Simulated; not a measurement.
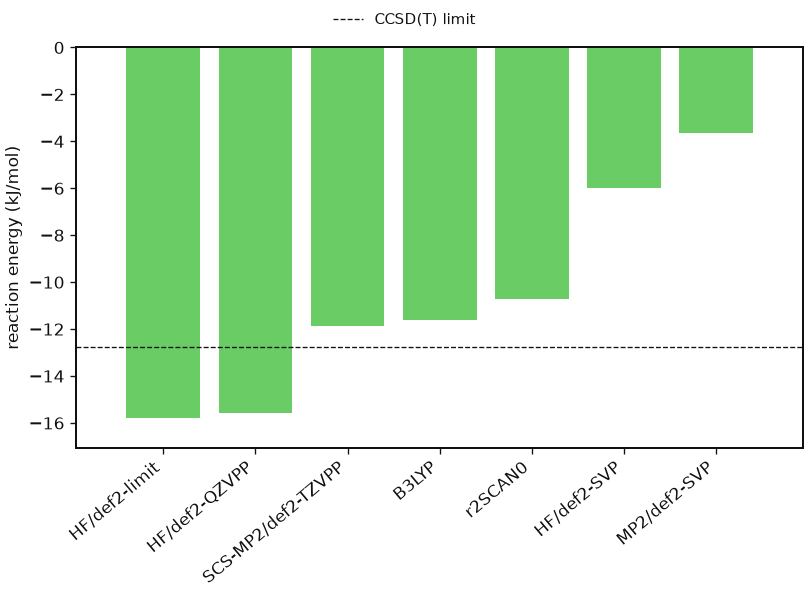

Electronic reaction energy of CH₃F₃SSi (CS[Si](F)(F)F) + HI (I) → SiIF₃ (F[Si](F)(F)I) + CH₄S (CS) (SMILES in brackets) at several levels (functionals in def2-TZVPP unless a basis is named), isolated molecules at PBE0-D4 triple-zeta geometries, minima by their frequencies, no zero-point or thermal terms. The line is frozen-core CCSD(T) at the basis limit (MP2 extrapolated from triple and quadruple zeta, plus CCSD(T) less MP2 in a smaller set). The distance of SCS-MP2/def2-TZVPP, HF/def2-SVP and MP2/def2-SVP to the limit includes basis error. Core potentials past Kr. The limit lies 5.3 kJ/mol from CCSD(T)/def2-TZVPP, so the line itself is uncertain by a part of that.

**Which level comes closest to the line (CCSD(T) limit), and which misses most?**

Closest SCS-MP2/def2-TZVPP (−11.9 kJ/mol), against −12.7 kJ/mol; farthest MP2/def2-SVP (−3.6 kJ/mol).

**What do zero-point energy and temperature add?**

Zero-point change 5.4 kJ/mol; at 298.15 K and 1 bar the CCSD(T) limit plus thermal terms gives an enthalpy of reaction of −9.5 and a free energy of −11.1 kJ/mol (harmonic PBE0-D4 modes, ideal gas).

Caveats: outer-core shells are correlated without core-valence functions, which makes the correlated values less sure; spin-orbit coupling is left out, and with I it can shift these values.
